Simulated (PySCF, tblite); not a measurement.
# C5H15BN2Si: geometry, infrared bands and NMR shifts, part 2 of 2

tblite 0.8.0 and PySCF 2.14.0. Atoms count from 0. Earlier steps stand in the parts before.

### Step 4. NMR shieldings: PBE0/pcSseg-1

The job: settings as JSON, then the geometry in Å.

```
{"job": {"kind": "nmr", "xc": "PBE0", "basis": "pcSseg-1"}, "charge": 0, "multiplicity": 1}
C      1.967274     1.209503    -0.689082
B      1.410650    -0.202411    -0.227633
C      2.278371    -1.083565     0.763482
C      0.016497    -0.702987    -0.657615
C     -0.768641    -0.047124    -1.813769
C     -2.026834     0.466848    -1.080225
Si    -1.306274    -0.057290     0.608734
N     -1.945378    -1.288827     1.636371
N     -1.041458     1.276370     1.673446
H      2.763522     1.590398    -0.052405
H      1.190238     1.970810    -0.740738
H      2.382360     1.130309    -1.694564
H      2.622598    -0.510244     1.623219
H      1.751026    -1.958139     1.138650
H      3.178894    -1.438189     0.261708
H     -0.047114    -1.789735    -0.713398
H     -1.006869    -0.760180    -2.602669
H     -0.210483     0.772113    -2.262613
H     -2.212883     1.526900    -1.236345
H     -2.928214    -0.060513    -1.387476
H     -2.247912    -2.152952     1.218493
H     -2.596060    -1.002515     2.348712
H     -0.546573     2.070765     1.301624
H     -0.688472     1.060419     2.591645
```

Method: GIAO PBE0/pcSseg-1 NMR shielding, non-relativistic, gas phase.

Standard output:

```text
coarse grid: 19568 points
cycle   1  E = -622.7138760388  dE =  8.853e-01  |g| = 7.682e-01  |ddm| = 4.359e+00
cycle   2  E = -622.6707092138  dE =  4.317e-02  |g| = 8.894e-01  |ddm| = 1.435e+00
cycle   3  E = -622.8580562328  dE = -1.873e-01  |g| = 5.276e-02  |ddm| = 8.141e-01
cycle   4  E = -622.8585021316  dE = -4.459e-04  |g| = 2.828e-02  |ddm| = 7.157e-02
cycle   5  E = -622.8586808957  dE = -1.788e-04  |g| = 6.003e-03  |ddm| = 2.661e-02
cycle   6  E = -622.8586884439  dE = -7.548e-06  |g| = 1.775e-03  |ddm| = 7.538e-03
final grid: 181744 points
cycle   7  E = -622.9031712722  dE = -5.528e-05  |g| = 1.173e-02  |ddm| = 3.670e-02
cycle   8  E = -622.9031579253  dE =  1.335e-05  |g| = 1.400e-02  |ddm| = 2.260e-02
cycle   9  E = -622.9032051615  dE = -4.724e-05  |g| = 6.483e-04  |ddm| = 1.228e-02
cycle  10  E = -622.9032052444  dE = -8.295e-08  |g| = 2.573e-04  |ddm| = 8.401e-04
cycle  11  E = -622.9032052613  dE = -1.684e-08  |g| = 4.896e-05  |ddm| = 2.641e-04
cycle  12  E = -622.9032052617  dE = -4.236e-10  |g| = 2.165e-05  |ddm| = 6.004e-05
converged SCF energy = -622.9032052617

GIAO shielding tensors (ppm)
atom      isotropic    diamagn.    paramagn.     s11        s22        s33       span
  0 C      176.006     254.295     -78.289    159.071    181.865    187.082     28.011
  1 B       23.110     188.573    -165.463    -35.439    -16.712    121.481    156.920
  2 C      172.680     253.431     -80.751    158.136    171.458    188.446     30.310
  3 C      121.994     263.330    -141.337     61.103    144.274    160.604     99.501
  4 C      170.599     251.401     -80.802    163.441    171.274    177.083     13.641
  5 C      157.686     260.030    -102.344    114.237    174.814    184.007     69.769
  6 Si     351.080     880.293    -529.213    295.173    342.391    415.675    120.502
  7 N      237.171     316.571     -79.400    205.065    242.266    264.182     59.117
  8 N      242.859     321.827     -78.968    210.305    255.155    263.116     52.811
  9 H       30.922      31.745      -0.823     27.437     29.351     35.977      8.541
 10 H       31.004      34.593      -3.589     27.343     31.190     34.478      7.135
 11 H       31.168      30.928       0.240     26.468     29.427     37.611     11.143
 12 H       31.111      31.940      -0.830     28.315     29.184     35.833      7.518
 13 H       30.970      33.294      -2.323     26.812     31.129     34.971      8.159
 14 H       31.038      29.927       1.111     27.170     28.873     37.072      9.901
 15 H       28.377      36.475      -8.098     24.718     29.111     31.301      6.583
 16 H       30.028      32.432      -2.405     25.914     27.353     36.817     10.903
 17 H       29.798      34.277      -4.478     25.835     28.753     34.807      8.972
 18 H       29.962      32.661      -2.699     25.991     27.874     36.020     10.029
 19 H       29.887      31.874      -1.987     25.938     27.936     35.786      9.849
 20 H       31.048      31.396      -0.348     24.103     27.372     41.669     17.566
 21 H       30.941      29.141       1.799     23.563     27.099     42.161     18.598
 22 H       31.556      33.926      -2.370     24.647     28.525     41.497     16.850
 23 H       31.392      32.780      -1.388     25.146     27.081     41.949     16.803
```

Wall time 2 min (1 thread of Arm Neoverse N1, shared host); peak memory 1.1 GiB.

The references, computed at this level on geometries of the same kind, shield at (ppm): 1H TMS 31.72, 13C TMS 186.9, 29Si TMS 349.2, 15N NH3 267.7, 11B BF3·OEt2 100.1. Their shielding less the atom's gives the shift. The references are single molecules in the gas phase, so shifts against H2O, NH3, PH3, H3PO4 or CFCl3 are not on the usual liquid scales and can be off by tens of ppm. Atoms listed in one row are averaged.

```
                      atoms                                       environment  σ (ppm)  δ (ppm)  δ scaled to CDCl3
                         C3                         sp3 CH bonded to B and Si    122.0     64.9               61.5
                         C5                              sp3 CH2 bonded to Si    157.7     29.2               26.6
                         C4                                 sp3 CH2 in a ring    170.6     16.3               14.0
                     C0, C2                         methyl carbon bonded to B    174.3     12.6               10.4
                        H15          hydrogen on an sp3 CH bonded to B and Si    28.38     3.34               3.25
                        H17                  hydrogen on an sp3 CH2 in a ring    29.80     1.92               1.91
                        H19               hydrogen on an sp3 CH2 bonded to Si    29.89     1.83               1.83
                        H18               hydrogen on an sp3 CH2 bonded to Si    29.96     1.76               1.76
                        H16                  hydrogen on an sp3 CH2 in a ring    30.03     1.69               1.70
                   H20, H21               hydrogen on a nitrogen bonded to Si    30.99     0.72                  –
H9, H10, H11, H12, H13, H14           hydrogen on a methyl carbon bonded to B    31.04     0.68               0.75
                   H22, H23               hydrogen on a nitrogen bonded to Si    31.47     0.24                  –
                         B1                               boron bonded to 3 C     23.1     77.0                  –
                        Si6  silicon bonded to 2 C, 2 N, in a 4-membered ring    351.1     -1.9                  –
                         N7                        nitrogen bonded to Si, 2 H    237.2     30.6                  –
                         N8                        nitrogen bonded to Si, 2 H    242.9     24.9                  –
```

The scaled column applies a straight-line fit of computed shieldings to shifts measured in CDCl3 (root-mean-square error 0.16 ppm for H, 1.9 ppm for C).

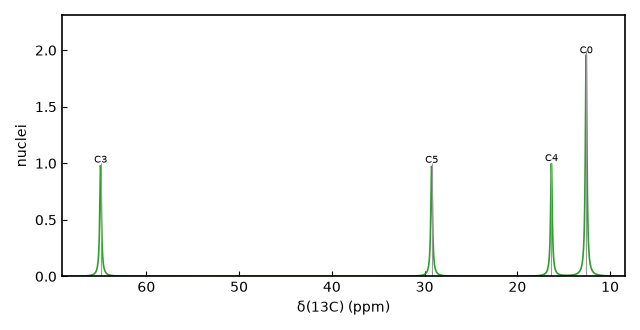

13C lines at the computed shifts, without couplings. Lines are broadened to a width of 0.21 ppm (Lorentzian).

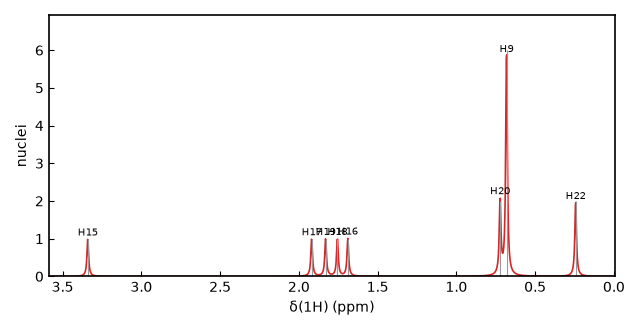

1H lines at the computed shifts, without couplings. Lines are broadened to a width of 0.01 ppm (Lorentzian).

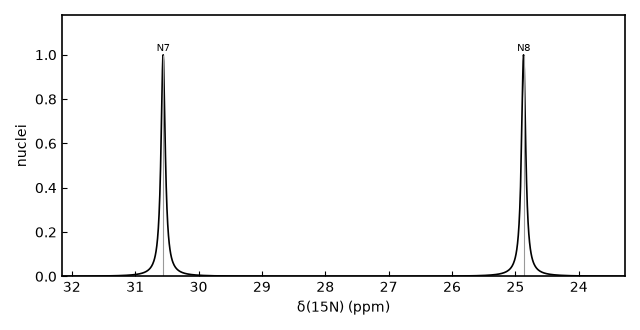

15N lines at the computed shifts, without couplings. Lines are broadened to a width of 0.08 ppm (Lorentzian).

Charges from the same density, by scheme (e):

```csv
atoms,Mulliken,IAO,Hirshfeld,ESP fit
"C0, C2",-0.50,-0.57,-0.20,-0.77
B1,0.44,0.29,0.17,0.65
C3,-0.77,-0.54,-0.19,-0.72
C4,-0.13,-0.24,-0.08,0.26
C5,-0.56,-0.59,-0.18,-0.63
Si6,1.14,1.28,0.46,1.10
N7,-0.62,-0.84,-0.32,-1.06
N8,-0.63,-0.84,-0.32,-1.12
```

ESP fit charges:

C0 -0.81; B1 0.65; C2 -0.72; C3 -0.72; C4 0.26; C5 -0.63; Si6 1.10; N7 -1.06; N8 -1.12; H9 0.17; H10 0.19; H11 0.19; H12 0.15; H13 0.13; H14 0.18; H15 0.18; H16 0.00; H17 -0.02; H18 0.15; H19 0.12; H20 0.38; H21 0.39; H22 0.40; H23 0.43

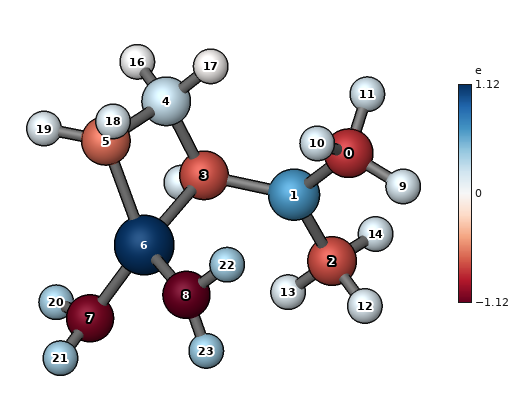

ESP fit charges, as colours on the atoms.

Mayer bond orders: C0–B1 1.03, B1–C2 1.05, B1–C3 1.05, C3–C4 1.01, C4–C5 1.01, C5–Si6 0.88, Si6–N7 1.08, Si6–N8 1.03, Si6–C3 0.74.

Ring of atoms C3, C4, C5, Si6: NICS(0) -1.3, NICS(1) -1.2, NICS(1)zz 1.8 ppm (means of both faces).

Orbitals, density, ELF and potential are computed afterwards from the orbital file.

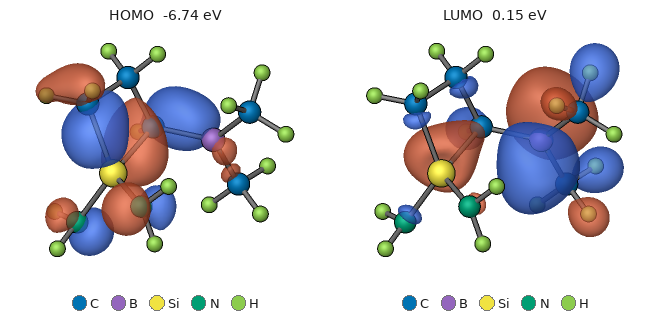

Frontier orbitals at PBE0/pcSseg-1; each surface holds 70 % of the orbital's density, blue and red mark the sign.

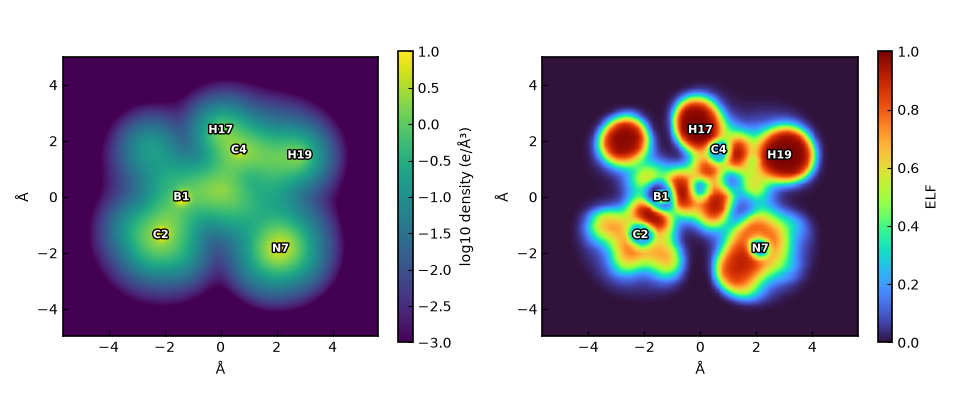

Density (left) and ELF (right) in a plane through or near 6 of the atoms.

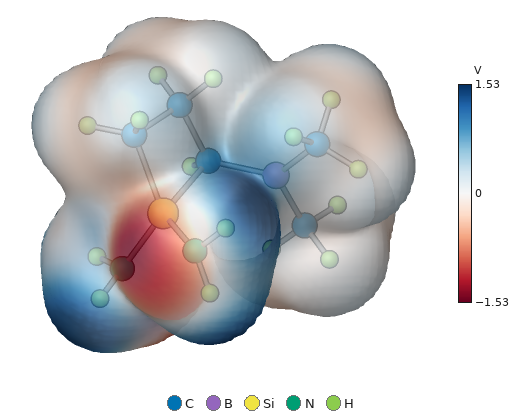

The potential that a unit positive charge feels on the 0.002 e/bohr³ surface, from -1.24 V near N8 to 1.53 V near H20.

### Step 5. Summary of results

This closing draws on all 2 parts.

| quantity | value |
| --- | --- |
| strongest single infrared mode (GFN2-xTB) | 991 cm⁻¹, 257 km/mol |
| zero-point energy (GFN2-xTB) | 125.9 kcal/mol |
| 13C shifts against TMS (PBE0/pcSseg-1, means over atoms taken as alike) | 64.9, 29.2, 16.3, 12.6 ppm |
| 1H shifts against TMS (PBE0/pcSseg-1, means over atoms taken as alike) | 3.34, 1.92, 1.83, 1.76, 1.69, 0.72, 0.68, 0.24 ppm |
| 11B shifts against BF3·OEt2 (PBE0/pcSseg-1) | 77.0 ppm |
| 29Si shifts against TMS (PBE0/pcSseg-1) | -1.9 ppm |
| 15N shifts against NH3 (PBE0/pcSseg-1) | 30.6, 24.9 ppm |
| surface potential, least and greatest | -1.24 V and 1.53 V |

The optimisation took 280 steps and gained 1.249 eV; among the close pairs (by a distance rule), C3–Si6 changed most, from 1.797 to 1.942 Å. All 66 modes are real, so the xTB geometry is a minimum. The strongest single mode, at 991 cm⁻¹, moves mainly H15. Unscaled tight-binding wavenumbers are off by several per cent, some by more. Its intensities can rank the bands wrongly. At PBE0/pcSseg-1: The widest tensor belongs to B1: span 157 ppm, with a paramagnetic part of -165 ppm.
